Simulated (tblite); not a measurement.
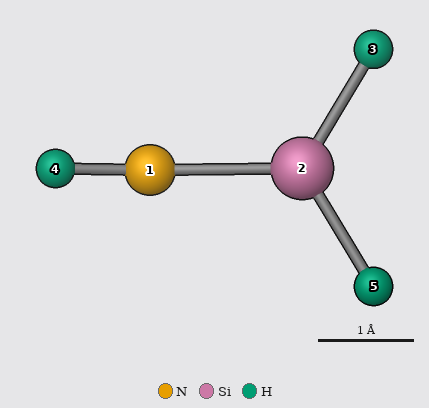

*The structure as given in the input (ball-and-stick view, seen on its broad side; atoms are numbered from 1 in the order of the input).*

Bond lengths as drawn: H–N 1.01 Å, H–Si 1.46 Å and N–Si 1.61 Å.

Frequency calculation, with input and output: SiNH3 (charge +1)

- system: SiNH3, charge +1, multiplicity 2, SMILES [NH+]=[SiH2]
- method: GFN2-xTB harmonic vibrations, gas phase (tblite 0.8.0)

## Log
```
mode    cm-1     km/mol
  1     175.8    146.20
  2     264.9      0.29
  3     283.5    227.37
  4     589.6      3.00
  5     606.6      0.86
  6    1194.2     29.95
  7    2220.7      1.82
  8    2291.8     35.45
  9    3413.5    299.62
ZPE 66.037  H(298)-E 80.801  G(298)-E -0.215 kJ/mol  S 271.73 J/(mol K)
```

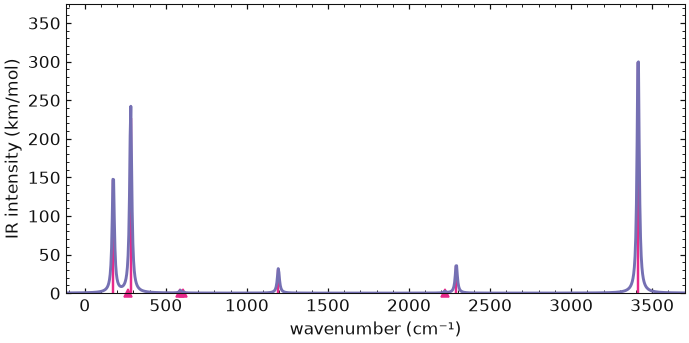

*Harmonic infrared spectrum, unscaled: sticks (degenerate modes added up, dark ones marked on the axis) with a Lorentzian envelope of 16 cm⁻¹ full width, scaled to the tallest stick.*

9 modes from 176 to 3414 cm⁻¹, none imaginary. The strongest line is at 3414 cm⁻¹ (300 km/mol). All modes, in cm⁻¹ (km/mol): 176 (146), 265 (0.3), 284 (227), 590 (3.0), 607 (0.9), 1194 (30), 2221 (1.8), 2292 (35), 3414 (300).

This output came from the following input.

## Input
```
{"job": {"kind": "ir", "xc": "GFN2-xTB", "basis": "xTB"}, "charge": 1, "multiplicity": 2}
N     -0.148043     0.280520     1.012953
Si     0.041550    -0.179533    -0.521233
H     -0.759396     0.417551    -1.587807
H     -0.066784     0.746116     1.903984
H      0.965598    -1.255674    -0.872764
```

The first line tells a small driver script what to run in tblite; the rest is the geometry in Å.

Command:
```bash
OMP_NUM_THREADS=1 python <driver script> task.json out
```

## Results in brief

| quantity | value |
| --- | --- |
| outcome | converged |
| total energy | −153.9718 eV |
| zero-point energy | 15.7830 kcal/mol |
| hardware | 1 CPU thread, shared host |
| peak memory | 0.38 GiB |

A run of the GFN2-xTB harmonic vibrations calculation behind this (5 atoms in its input) took 0.08 s of wall time on one thread of Arm Neoverse V1. The machine was shared with other jobs, which can slow a run.
